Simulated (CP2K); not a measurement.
**GaSiH4O (SMILES [SiH3][O][GaH]): PM6**

Aim: the vertical ionisation energy of GaSiH4O at PM6, from 2 runs. 

The results are computed with CP2K 2026.2.

1 further run of the same task is left out (it didn't finish).

**1. The structure to begin with**

GaSiH4O: 7 atoms, total charge 0, spin state doublet. SMILES: `[SiH3][O][GaH]`. The coordinates come from a PBE0-D4/def2-TZVP relaxation. This is one conformer, not always the lowest.

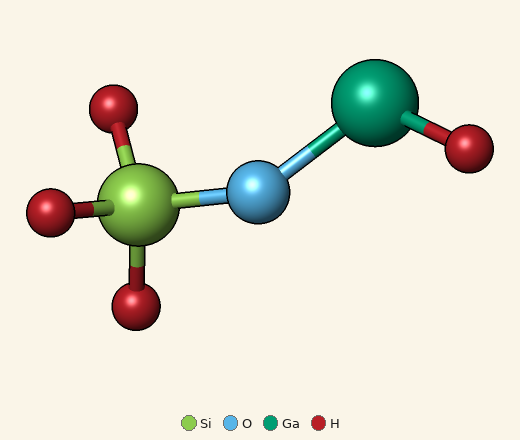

Viewed from a chosen angle; silicon green, oxygen blue, gallium teal, hydrogen red.

**2. A single-point energy at PM6**

The input, molecule.xyz:

```xyz
7

Si    -0.907100     0.576700    -0.244500
O      0.281700    -0.375400     0.340400
Ga     1.972300    -0.895800     0.047800
H     -2.099000    -0.248300    -0.578700
H     -0.473700     1.297400    -1.475800
H     -1.295700     1.586500     0.776300
H      2.521500    -1.941000     1.134400
```

The input, run.inp:

```
&FORCE_EVAL
    METHOD QUICKSTEP
    &DFT
        CHARGE 0
        MULTIPLICITY 2
        SPIN_POLARIZED T
        &QS
            METHOD PM6
            EPS_DEFAULT 1.0E-10
            &SE
                &COULOMB
                    CUTOFF [angstrom] 50
                    RC_RANGE [angstrom] 0
                &END COULOMB
                &EXCHANGE
                    CUTOFF [angstrom] 50
                    RC_RANGE [angstrom] 0
                &END EXCHANGE
            &END SE
        &END QS
        ! isolated system
        &POISSON
            PERIODIC NONE
            POISSON_SOLVER ANALYTIC
        &END POISSON
        &SCF
            SCF_GUESS ATOMIC
            EPS_SCF 1.0E-06
            MAX_SCF 80
            ADDED_MOS 4
            &DIAGONALIZATION
                ALGORITHM STANDARD
            &END DIAGONALIZATION
            &MIXING
                METHOD DIRECT_P_MIXING
                ALPHA 0.4
            &END MIXING
        &END SCF
        &PRINT
            &MOMENTS
                PERIODIC F
                REFERENCE COM
                MAX_MOMENT 1
            &END MOMENTS
            &MO ON
                ENERGIES T
                OCCUPATION_NUMBERS T
                NDIGITS 6
                &EACH
                    QS_SCF 0
                &END EACH
                ADD_LAST NUMERIC
            &END MO
            &HIRSHFELD OFF
            &END HIRSHFELD
        &END PRINT
    &END DFT
    ! atoms, cell and kinds
    &SUBSYS
        &CELL
            ABC [angstrom] 14.6 13.5 12.6
            PERIODIC NONE
        &END CELL
        &TOPOLOGY
            COORD_FILE_NAME molecule.xyz
            COORD_FILE_FORMAT XYZ
            &CENTER_COORDINATES
            &END CENTER_COORDINATES
        &END TOPOLOGY
    &END SUBSYS
&END FORCE_EVAL

&GLOBAL
    PROJECT_NAME run
    RUN_TYPE ENERGY
    PRINT_LEVEL MEDIUM
&END GLOBAL
```

Launch:

```
$ OMP_NUM_THREADS=1 cp2k.psmp run.inp > run.out
```

Log (excerpt; [...] marks lines left out):

```text
CP2K| version string:                                       CP2K version 2026.2
[...]
 GLOBAL| Method name                                                        CP2K
[...]
 GLOBAL| Run type                                                         ENERGY
[...]
                             - Atoms:                                          7
[...]
                             - Spherical basis functions:                     21
[...]
 Number of electrons:                                                          9
[...]
     1 P_Mix/Diag. 0.40E+00    0.0     0.53956582       -13.8095791156 -1.38E+01
[...]
    17 DIIS/Diag.  0.28E-06    0.0     0.00000080       -17.6013764059 -2.75E-11
  *** SCF run converged in    17 steps ***
  Core-core repulsion energy [eV]:                            602.27522072691863
  Core Hamiltonian energy [eV]:                              -767.26441852728863
  Two-electron integral energy [eV]:                         -627.93722396642033
  Electronic energy [eV]:                                   -1081.23303051049879
  Total energy [eV]:                                         -478.95780978358005
  Atomic reference energy [eV]:                               476.88633057872431
  Heat of formation [kcal/mol]:                               -47.76944907112461
[...]
 SE_DIPOLE| Moment [Debye]         -2.20118181       1.02986915      -0.09159253
 SE_DIPOLE| Derivative [a.u.]       0.00000000       0.00000000       0.00000000
 ENERGY| Total FORCE_EVAL ( QS ) energy [hartree]            -17.601376405859646
[...]
```

Wall time 0.94 s (1 thread of Intel Xeon 6975P-C (Granite Rapids), shared host); peak memory 0.18 GiB.

**3. The singlet cation**

molecule.xyz is that of step 2.

The input, qs.inp:

```
&GLOBAL
  PROJECT_NAME qs
  RUN_TYPE ENERGY
  PRINT_LEVEL MEDIUM
&END GLOBAL

&FORCE_EVAL
  METHOD QUICKSTEP
  &DFT
    CHARGE 1
    MULTIPLICITY 1
    &QS
      METHOD PM6
      EPS_DEFAULT 1.0E-10
      &SE
        &COULOMB
          CUTOFF [angstrom] 50
          RC_RANGE [angstrom] 0
        &END COULOMB
        &EXCHANGE
          CUTOFF [angstrom] 50
          RC_RANGE [angstrom] 0
        &END EXCHANGE
      &END SE
    &END QS
    &POISSON
      PERIODIC NONE
      POISSON_SOLVER ANALYTIC
    &END POISSON
    &SCF
      SCF_GUESS ATOMIC
      EPS_SCF 1.0E-06
      MAX_SCF 50
      &OT ON
        MINIMIZER CG
        PRECONDITIONER FULL_SINGLE_INVERSE
      &END OT
      &OUTER_SCF
        EPS_SCF 1.0E-06
        MAX_SCF 5
      &END OUTER_SCF
    &END SCF
    &PRINT
      &MOMENTS
        PERIODIC F
        REFERENCE COM
        MAX_MOMENT 1
      &END MOMENTS
      &MO_CUBES
        NLUMO 3
        NHOMO -1
        WRITE_CUBE F
      &END MO_CUBES
      &HIRSHFELD OFF
      &END HIRSHFELD
    &END PRINT
  &END DFT
  &SUBSYS
    &CELL
      ABC [angstrom] 14.6 13.5 12.6
      PERIODIC NONE
    &END CELL
    &TOPOLOGY
      COORD_FILE_NAME molecule.xyz
      COORD_FILE_FORMAT XYZ
      &CENTER_COORDINATES
      &END CENTER_COORDINATES
    &END TOPOLOGY
  &END SUBSYS
&END FORCE_EVAL
```

Launch:

```
$ OMP_NUM_THREADS=1 cp2k.psmp qs.inp > qs.out
```

Log (excerpt; [...] marks lines left out):

```text
CP2K| version string:                                       CP2K version 2026.2
[...]
 GLOBAL| Method name                                                        CP2K
[...]
 GLOBAL| Run type                                                         ENERGY
[...]
                             - Atoms:                                          7
[...]
                             - Spherical basis functions:                     21
[...]
 Number of electrons:                                                         16
[...]
     1 OT CG       0.80E-01    0.0     0.37435137       -14.1050628082 -1.41E+01
[...]
    13 OT CG       0.26E+00    0.0     0.00000094       -17.2592843211 -6.70E-11
  *** SCF run converged in    13 steps ***
  Core-core repulsion energy [eV]:                            602.27522072691863
  Core Hamiltonian energy [eV]:                              -742.79132354842818
  Two-electron integral energy [eV]:                         -658.26581585651411
  Electronic energy [eV]:                                   -1071.92423147668524
  Total energy [eV]:                                         -469.64901074976660
  Atomic reference energy [eV]:                               476.88633057872431
  Heat of formation [kcal/mol]:                               166.89657331361491
[...]
 SE_DIPOLE| Moment [Debye]         -4.97115672       2.30550917      -0.18233195
 SE_DIPOLE| Derivative [a.u.]       0.00000000       0.00000000       0.00000000
 *** WARNING in qs_scf_post_se.F:140 :: Printing of MO cube files not ***
 *** implemented for Semi-Empirical method.                           ***
 ENERGY| Total FORCE_EVAL ( QS ) energy [hartree]            -17.259284321058505
[...]
```

It took 1.3 s on 1 thread of Intel Xeon 6975P-C (Granite Rapids), shared host; peak memory 0.19 GiB.

**4. What came out**

At PM6:

```
                                           quantity           value
                      doublet GaSiH4O: total energy    -17.60138 Eh
                     doublet GaSiH4O: dipole moment          2.43 D
doublet GaSiH4O: HOMO energy (highest over α and β)        -9.62 eV
 doublet GaSiH4O: LUMO energy (lowest over α and β)        -1.81 eV
                 doublet GaSiH4O: heat of formation  -47.8 kcal/mol
                       singlet cation: total energy    -17.25928 Eh
                  singlet cation: heat of formation  166.9 kcal/mol
 vertical ionisation energy (to the singlet cation)        9.309 eV
```

**Reading.** Removing an electron at fixed nuclei costs 9.31 eV (898 kJ/mol). Only the singlet of the ionised species was computed; a triplet could lie lower.
